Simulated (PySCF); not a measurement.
# Run report: C$_{5}$H$_{12}$S, NMR shielding calculation

System: C$_{5}$H$_{12}$S.
Method: GIAO PBE0/pcSseg-1 NMR shielding, non-relativistic, gas phase (PySCF 2.14.0).

The geometry comes from this level: PBE0-D3(BJ)/def2-SVP. Figures and captions count atoms from 1; the log counts them from 0 in places.

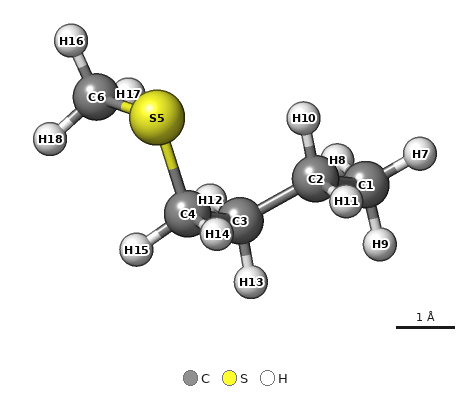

Figure 1. The structure as given in the input (ball-and-stick view, seen at a tilt; atoms are numbered from 1 in the order of the input).

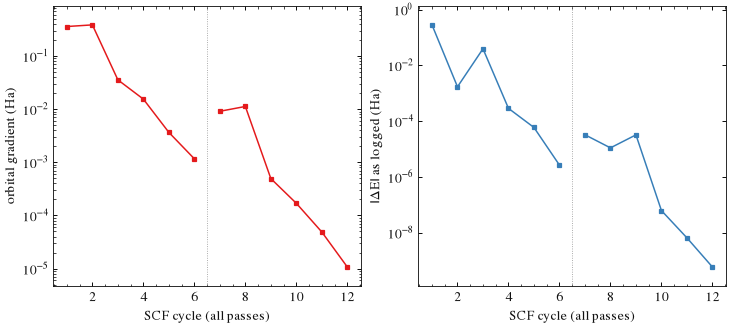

Figure 2. Convergence of the self-consistent field: orbital gradient and size of the energy change against the SCF cycle. The dotted line marks the change from a coarse to the final integration grid. The first 6 cycles use a coarse grid, the final grid takes over at cycle 7, and the field converges after 12 cycles in all.

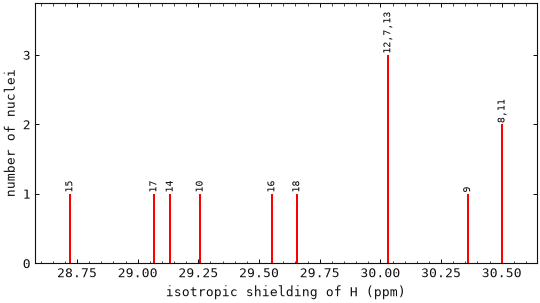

Figure 3. Isotropic shieldings of the hydrogen nuclei in this fixed geometry, labelled by atom number; shielding grows to the right, so chemical shift grows to the left. The least shielded is H15 (28.7 ppm), the most shielded H11 (30.5 ppm).

The input that produced these results follows, with the program's output.

Input:
```
{"job": {"xc": "PBE0", "basis": "pcSseg-1", "kind": "nmr", "pop": false}, "charge": 0, "multiplicity": 1}
C      2.278128     1.043612     0.279949
C      1.316567    -0.129327     0.182323
C      0.443711    -0.088465    -1.063426
C     -0.558365    -1.230324    -1.163758
S     -1.786481    -1.321429     0.171240
C     -2.757351     0.158935    -0.177941
H      2.895905     0.985643     1.188879
H      1.736031     2.002807     0.309010
H      2.961376     1.079889    -0.584218
H      0.661195    -0.160209     1.068828
H      1.881092    -1.078844     0.194368
H     -0.089127     0.877961    -1.110159
H      1.081228    -0.115132    -1.965857
H     -0.039105    -2.201694    -1.119065
H     -1.093783    -1.200569    -2.127391
H     -3.589672     0.168220     0.539562
H     -2.175451     1.082895    -0.042317
H     -3.174657     0.132349    -1.197153
```

The first line tells a small driver script what to run in PySCF; the rest is the geometry in Å.

Command:
```bash
OMP_NUM_THREADS=1 python <driver script> task.json out
```

The program's output:
```
coarse grid: 14496 points
cycle   1  E = -595.4426230666  dE =  2.824e-01  |g| = 3.596e-01  |ddm| = 3.552e+00
cycle   2  E = -595.4409193108  dE =  1.704e-03  |g| = 3.861e-01  |ddm| = 7.260e-01
cycle   3  E = -595.4802133683  dE = -3.929e-02  |g| = 3.565e-02  |ddm| = 3.556e-01
cycle   4  E = -595.4805004752  dE = -2.871e-04  |g| = 1.547e-02  |ddm| = 6.902e-02
cycle   5  E = -595.4805597107  dE = -5.924e-05  |g| = 3.662e-03  |ddm| = 2.348e-02
cycle   6  E = -595.4805623647  dE = -2.654e-06  |g| = 1.165e-03  |ddm| = 3.934e-03
final grid: 132256 points
cycle   7  E = -595.5204270363  dE = -3.248e-05  |g| = 9.141e-03  |ddm| = 2.736e-02
cycle   8  E = -595.5204160323  dE =  1.100e-05  |g| = 1.126e-02  |ddm| = 1.661e-02
cycle   9  E = -595.5204481994  dE = -3.217e-05  |g| = 4.950e-04  |ddm| = 9.829e-03
cycle  10  E = -595.5204482617  dE = -6.229e-08  |g| = 1.696e-04  |ddm| = 7.924e-04
cycle  11  E = -595.5204482683  dE = -6.542e-09  |g| = 4.889e-05  |ddm| = 1.620e-04
cycle  12  E = -595.5204482689  dE = -5.895e-10  |g| = 1.073e-05  |ddm| = 5.825e-05
converged SCF energy = -595.5204482689

GIAO shielding tensors (ppm)
atom      isotropic    diamagn.    paramagn.     s11        s22        s33       span
  0 C      168.350     244.942     -76.592    157.251    161.709    186.091     28.840
  1 C      161.870     247.738     -85.869    147.323    168.220    170.066     22.744
  2 C      154.837     249.250     -94.413    135.356    153.664    175.491     40.135
  3 C      145.228     248.568    -103.340    130.599    146.603    158.481     27.883
  4 S      577.129    1056.413    -479.284    444.368    520.334    766.686    322.318
  5 C      167.231     249.831     -82.601    149.070    165.562    187.061     37.990
  6 H       30.032      27.633       2.399     25.432     27.240     37.424     11.992
  7 H       30.499      29.403       1.096     26.112     29.002     36.383     10.271
  8 H       30.359      28.258       2.101     26.113     28.303     36.661     10.548
  9 H       29.257      31.293      -2.036     23.066     30.740     33.965     10.899
 10 H       30.503      31.210      -0.707     25.281     30.184     36.043     10.762
 11 H       30.021      33.032      -3.011     25.209     31.378     33.475      8.266
 12 H       30.038      31.545      -1.507     24.749     29.424     35.940     11.191
 13 H       29.134      30.484      -1.350     23.436     28.128     35.837     12.401
 14 H       28.720      30.339      -1.619     22.303     28.508     35.349     13.046
 15 H       29.552      28.334       1.219     24.627     26.224     37.806     13.180
 16 H       29.066      31.394      -2.328     23.050     28.760     35.388     12.338
 17 H       29.655      28.832       0.823     24.888     26.679     37.399     12.511
```

Summary:

```json
{"quantity": "outcome", "value": "converged"}
{"quantity": "total energy", "value": "−595.520448 hartree"}
{"quantity": "HOMO", "value": "−6.27 eV"}
{"quantity": "LUMO", "value": "1.10 eV"}
{"quantity": "dipole moment", "value": "1.62 D"}
{"quantity": "isotropic shielding, C", "value": "145.2 to 168.4 ppm"}
{"quantity": "isotropic shielding, S", "value": "577.1 ppm"}
{"quantity": "isotropic shielding, H", "value": "28.7 to 30.5 ppm"}
{"quantity": "hardware", "value": "1 CPU thread, shared host"}
{"quantity": "wall time", "value": "12 s"}
{"quantity": "peak memory", "value": "1 GiB"}
```

Hardware used: one thread of Intel Xeon 6975P-C. The machine was shared with other jobs.
